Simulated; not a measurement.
# CH₇NSSi₃ (SMILES N#C[Si]([SiH3])([SiH3])S): what the fields show

Input file:

```
crystal:
  periodic: [false, false, false]
  atoms:
    - {symbol: C, position_ang: [-1.968565, 0.235676, 1.717108]}
    - {symbol: N, position_ang: [-3.015707, 0.669513, 1.974982]}
    - {symbol: S, position_ang: [1.278549, 0.760915, 2.053031]}
    - {symbol: Si, position_ang: [-0.305271, -0.480778, 1.263891]}
    - {symbol: Si, position_ang: [-0.204045, -0.554337, -1.080548]}
    - {symbol: Si, position_ang: [-0.135478, -2.574252, 2.315435]}
    - {symbol: H, position_ang: [-1.373337, -1.298075, -1.629540]}
    - {symbol: H, position_ang: [1.061186, -1.240585, -1.468313]}
    - {symbol: H, position_ang: [-0.196179, 0.841992, -1.604245]}
    - {symbol: H, position_ang: [-1.269737, -3.425519, 1.858110]}
    - {symbol: H, position_ang: [-0.183812, -2.401827, 3.793886]}
    - {symbol: H, position_ang: [1.157680, -3.197772, 1.914884]}
    - {symbol: H, position_ang: [1.086306, 1.778476, 1.180239]}
basis:
  gaussian:
    orbitals: def2-SVPD
hamiltonian:
  xc: {name: PBE0}
output: {forces: true, orbitals: {seedname: orbitals}}
```

Run with:

```sh
dft run input.yaml --threads 2 --pin off --max-ram 5220MiB --events-out events.jsonl --progress --plain --runs-dir runs
```

Geometry: B3LYP-D3(BJ)/def2-SVP.

Level of theory: isolated molecule in a Gaussian basis; Kohn-Sham density functional theory, functional PBE0.

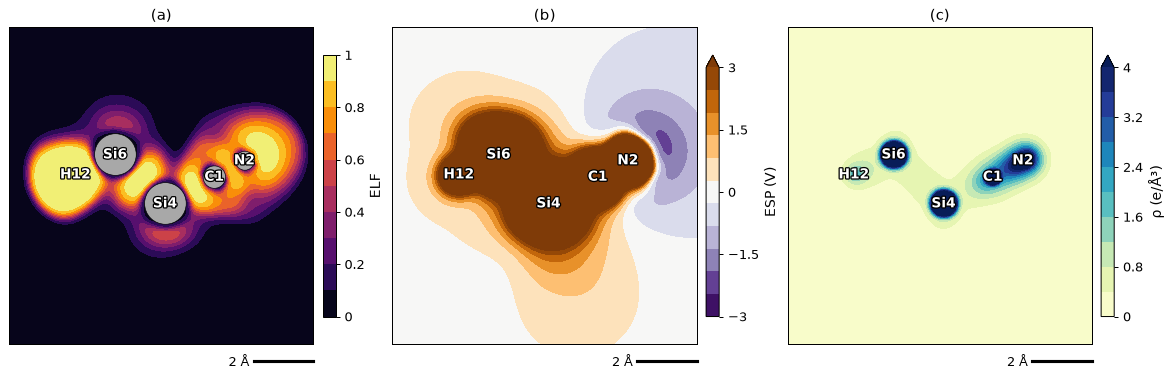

Figure 1. (a) electron localisation function; (b) electrostatic potential; (c) electron density on the plane of atoms C1, Si4 and Si6. Grey discs cover the atomic cores in the ELF map.

Question: Describe what can be read from this map.

Answer: The plane passes through C, N, Si and H nuclei. C–N (1.16 Å): ρ is about 3.5 e/Å³ halfway; the ELF peaks at about 0.85 between the atoms; a short, multiple covalent bond. C–Si (1.87 Å): ρ is about 0.89 e/Å³ halfway; the ELF peaks at about 1 between the atoms: localised, covalent bonding. Si–Si (2.35 Å): ρ at the midpoint is about 0.63 e/Å³; the ELF peaks at about 1 between the atoms (a covalent bond). Si–H (1.49 Å): ρ is about 0.75 e/Å³ halfway; the ELF climbs to about 1 towards the hydrogen, as it does in any bond to H. The ELF also peaks beside N2, away from the bonds: lone-pair regions. In this plane, outside the dense part of the molecule, the potential is most negative (−2.1 V) near N2.

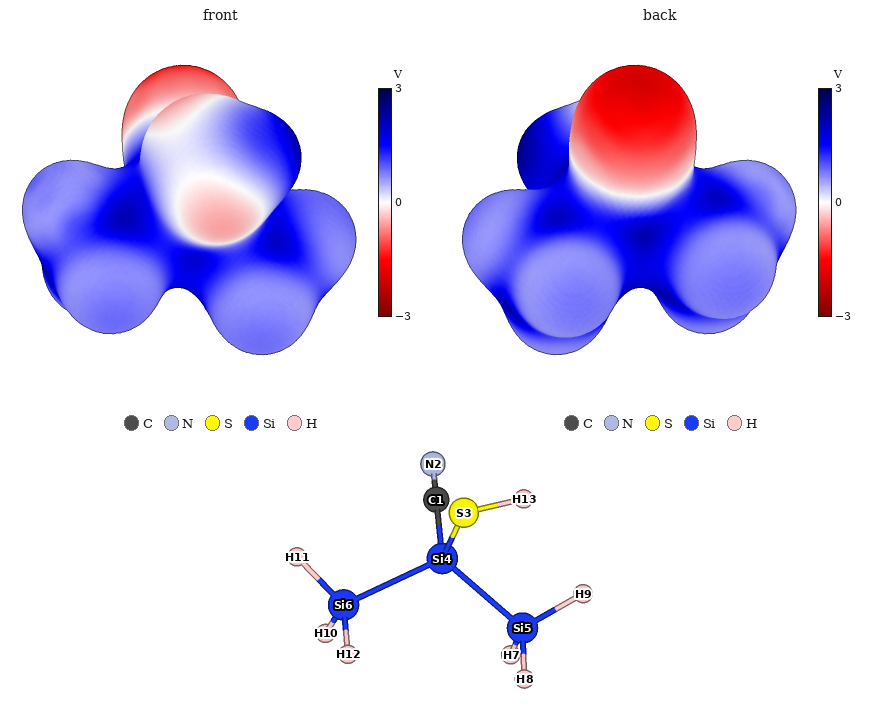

Figure 2. The electrostatic potential painted on the density surface at 0.004 e/bohr³, seen from the front and from behind; the colour scale runs from red (negative) to blue (positive). The bare structure is drawn below in the same view.

Question: Where is the surface potential most negative and most positive?

Answer: The most negative region (about −1.9 V) lies over N2, the most positive (about +2.3 V) over H13. N2 is a likely acceptor of a hydrogen bond.

Question: How polar is the molecule by this calculation?

Answer: Its dipole moment is 3.51 D.

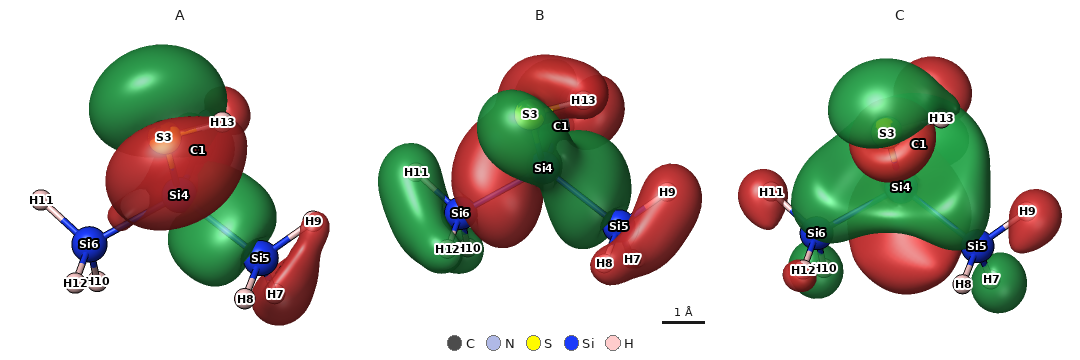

Figure 3. Three frontier orbitals at ±0.06 Å⁻³ᐟ² (green and red are the two phases), in no order.

Question: Which picture is the HOMO−1, the HOMO and the LUMO?

Answer: B is the HOMO−1 (−8.54 eV). Its weight (Hirshfeld) is mainly on Si4 (about 25 %), Si6 (about 20 %), S3 (about 15 %), Si5 (about 15 %) and N2 (about 10 %). A is the HOMO (−7.90 eV). Its weight (Hirshfeld) is mainly on S3 (about 70 %), Si4 (about 10 %) and Si5 (about 10 %); largely a lone pair of S3. C is the LUMO (−1.46 eV). By Hirshfeld shares it lies mainly on Si4 (about 25 %), S3 (about 20 %), N2 (about 15 %), C1 (about 10 %), Si6 (about 10 %) and Si5 (about 10 %).

Question: What is the HOMO–LUMO gap?

Answer: 6.44 eV between the orbital energies.

Run time: the run behind this (13 atoms in its input) took 23 s of wall time on 2 threads of AMD EPYC (Zen 3). The host was shared, so the time is rough. The program was a development build.
